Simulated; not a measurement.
## Zr(0001): dipole of the cell against applied field, fitted and tested on a withheld row

System: Zr(0001), 6 Zr in the cell. Cell as run: a = 3.230, b = 3.230, c = 30.863 Å, angles 90.0, 90.0, 60.0°, 6 atoms. From the study “How Zr(0001) screens a field”.

Method: plane-wave DFT, PBE, built-in PAW; screening of a field by a metal slab. The program's warnings: vacuum below Fermi and xc potential rough in thin density. The atoms are held at bulk positions with the tabulated experimental lattice constant.

The table, with one value held back:

| applied field (V/Å) | dipole of the cell (e·Å) |
| --- | --- |
| -0.2 | -0.1771 |
| -0.1 | -0.0885 |
| -0.05 | -0.0443 |
| 0 | 0.0000 |
| 0.05 | 0.0443 |
| 0.1 | 0.0885 |
| 0.2 | 0.1771 |
| 0.4 | ? |

Q: Fit the rows given and predict the dipole of the cell at applied field = 0.4 V/Å.

**Law.** In a weak field the induced dipole is proportional to the field, so the points should lie on a straight line whose intercept is the permanent dipole. In symbols, p = c0 + c1 F, with dipole of the cell in e·Å.

**Fit.** Least squares on 7 rows: the means are -3.9651e-18 for F and 0 for the value; the sums about the means are Sxx = 0.105 and Sxy = 0.09297. So c1 = Sxy/Sxx = 0.885429 and c0 = 0 − c1 × (-3.9651e-18) = 0.

| applied field (V/Å) | computed | fit | computed − fit |
| --- | --- | --- | --- |
| -0.2 | -0.1771 | -0.17709 | -0.00001 |
| -0.1 | -0.0885 | -0.08854 | 0.00004 |
| -0.05 | -0.0443 | -0.04427 | -0.00003 |
| 0 | 0.0000 | 0.00000 | 0.00000 |
| 0.05 | 0.0443 | 0.04427 | 0.00003 |
| 0.1 | 0.0885 | 0.08854 | -0.00004 |
| 0.2 | 0.1771 | 0.17709 | 0.00001 |

The slope, 0.885 e Å²/V, is the response of the cell; times 14.40 eV Å it is a polarisability volume α of 12.7 Å³. Over the cell's area of 9.035 Å², 4πα/A = 17.7 Å, which in a slab model is d (1 − 1/ε).

**Prediction.** At applied field = 0.4 V/Å the law predicts 0.35417 e·Å. The computed value is 0.3545 e·Å, 0.00033 above the prediction (0.1 % of it). The row lies beyond the fitted rows, so this is an extrapolation. The miss is 11 times the rms residual of the fit, 0.00003.

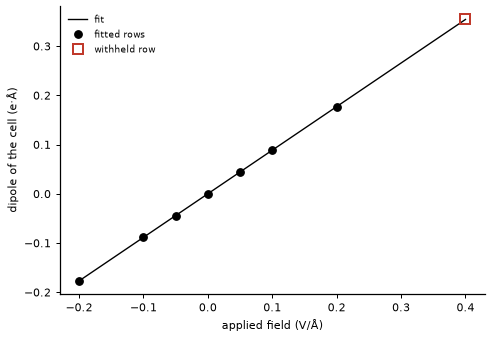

The rows, the fitted law and the withheld row.

Measured cost of this study's runs, whether or not they are used above (SCF, PBE, Zr, 6 atoms, k-mesh 18×18×1, cutoff 420 eV): 8 runs, 19 to 33 s each, on 2 threads of Intel Xeon Platinum 8488C (Sapphire Rapids), shared host.

[Hosts, paths, dates, database ids (printed as entryN), source tags and the programs' standing remarks are cut or masked in the printed files.]

[Maps of the electrostatic potential energy from the program leave out the sawtooth potential of an applied field or a dipole correction, so their vacuum need not be flat; planar profiles and work functions include it.]
